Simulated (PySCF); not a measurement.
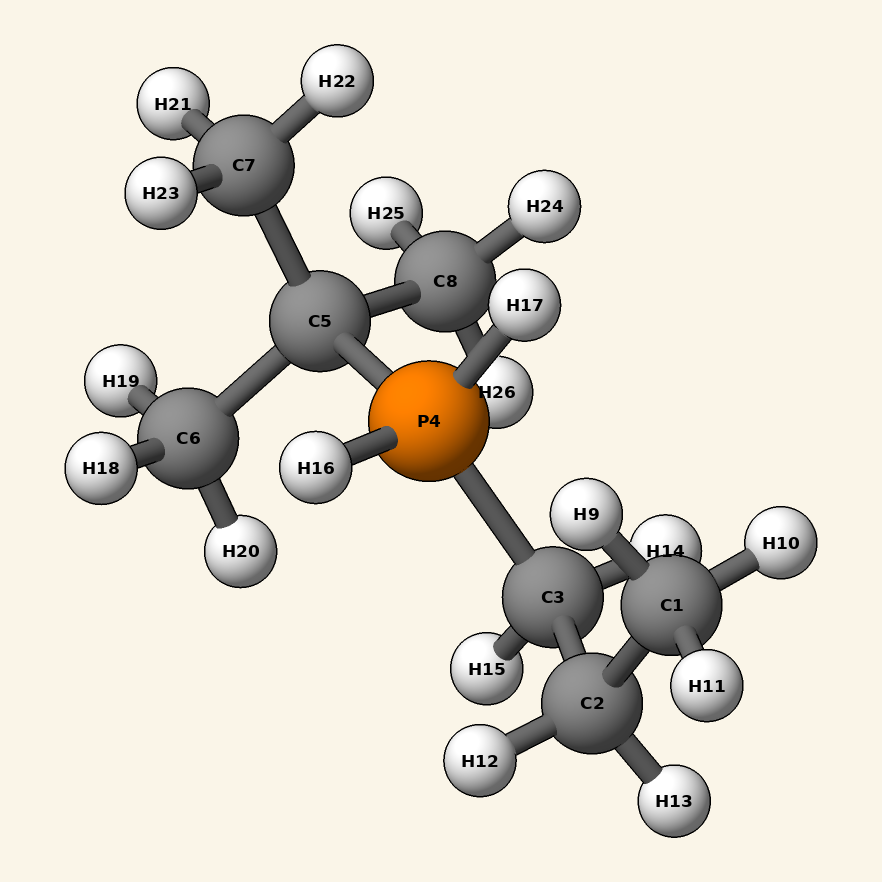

State: charge +1, singlet. Computed geometry: GFN2-xTB optimisation. No frequency run is at hand to confirm it as a minimum. Method: GIAO PBE0/pcSseg-1 NMR shielding, non-relativistic, gas phase (PySCF 2.14.0). Principal shieldings σ11 ≤ σ22 ≤ σ33, span Ω = σ33 − σ11, skew κ = 3(σiso − σ22)/Ω.

Give the shielding tensors of the P atoms.

| atom | σ11 | σ22 | σ33 | σiso | Ω | κ |
| --- | --- | --- | --- | --- | --- | --- |
| P4 | 266.2 | 309.8 | 430.2 | 335.4 | 164.0 | 0.47 |

Shieldings and span in ppm.

The geometry is semi-empirical. Around P such bond lengths and angles can be off by a tenth of an ångström or more and by several degrees, and values that hang on the shape move with them.

Time and hardware: the PBE0/pcSseg-1 NMR shielding run behind this (26 atoms in its input) took 63 s (wall time) on one thread of Arm Neoverse V1, with a peak memory of 1.1 GiB. The host was shared with other jobs.
